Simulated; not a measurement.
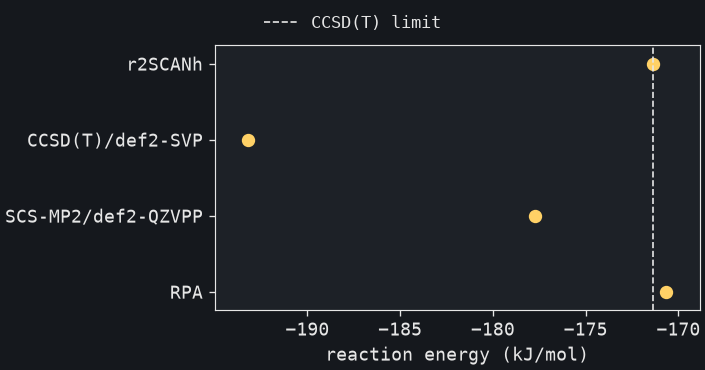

Electronic reaction energy of B₂H₂ClF (FBBCl) + SiH₄O (O[SiH3]) → BSiH₄OCl ([SiH3]OBCl) + BH₂F (BF) (SMILES in brackets) at several levels (functionals in def2-TZVPP unless a basis is named), isolated molecules at PBE0-D4 triple-zeta geometries, minima by their frequencies, no zero-point or thermal terms. The line is frozen-core CCSD(T) at the basis limit (MP2 extrapolated from triple and quadruple zeta, plus CCSD(T) less MP2 in a smaller set). RPA holds a correlation term that converges slowly with the basis, so part of the distance to the limit is basis error. The distance of CCSD(T)/def2-SVP and SCS-MP2/def2-QZVPP to the limit includes basis error.

Question: Which level comes closest to the line (CCSD(T) limit), and which misses most?

Answer: Closest r2SCANh (−171.4 kJ/mol), against −171.4 kJ/mol; farthest CCSD(T)/def2-SVP (−193.2 kJ/mol).

Question: Give the values.

Answer:
```tsv
level	kJ/mol	less CCSD(T) limit
r2SCANh	−171.4	0.0
CCSD(T)/def2-SVP	−193.2	−21.8
SCS-MP2/def2-QZVPP	−177.7	−6.3
RPA	−170.7	0.7
CCSD(T) limit	−171.4	0.0
```

Known limits of this run: one conformer of each flexible molecule.
